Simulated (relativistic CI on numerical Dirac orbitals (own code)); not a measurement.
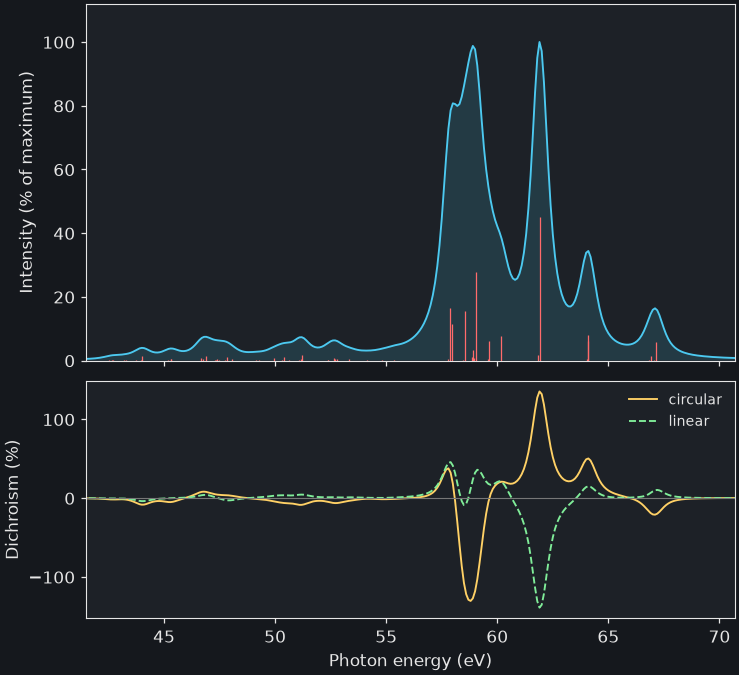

Computed core-level spectrum (absorption) of an ion of charge +5 in a field of Oh symmetry with 10Dq = 46,650 cm⁻¹. Sticks are the strongest transitions, on a scale of their own. Multiplet model: relativistic Dirac–Coulomb–Breit theory, one configuration a step, Slater integrals scaled by 0.8, 300 K, Voigt broadening (Lorentzian 0.8 eV, Gaussian 0.3 eV full widths), computed with a radial Dirac CI code. Dichroism is for the ground state at zero temperature, magnetised by an exchange field of 10 meV on Sz (linear: z less the mean of x and y).

Identify the element and the shell or line.

Answer. M₂,₃ X-ray absorption of Cr VI (Cr⁵⁺), initial configuration [Ar] 3d. The main maxima lie at 46.9 eV (7), 51.2 eV (7), 58.0 eV (81), 58.9 eV (99), 61.9 eV (100), 64.1 eV (34) and 67.1 eV (16), heights in % of the largest; the centroid is at 59.4 eV. The ground state has S = 0.50. The circular dichroism (Δm = −1 less Δm = +1) is largest at 61.9 eV, 135 % of the isotropic maximum. The magnetised ground state has ⟨Lz⟩ = 1.00 and ⟨Sz⟩ = −0.50.

Limits of the model: free-ion energies, so absolute edge positions are off by a few eV from solids; core and valence shell share one n, so the strongest features autoionise and are far broader and can lie several eV off in experiment.
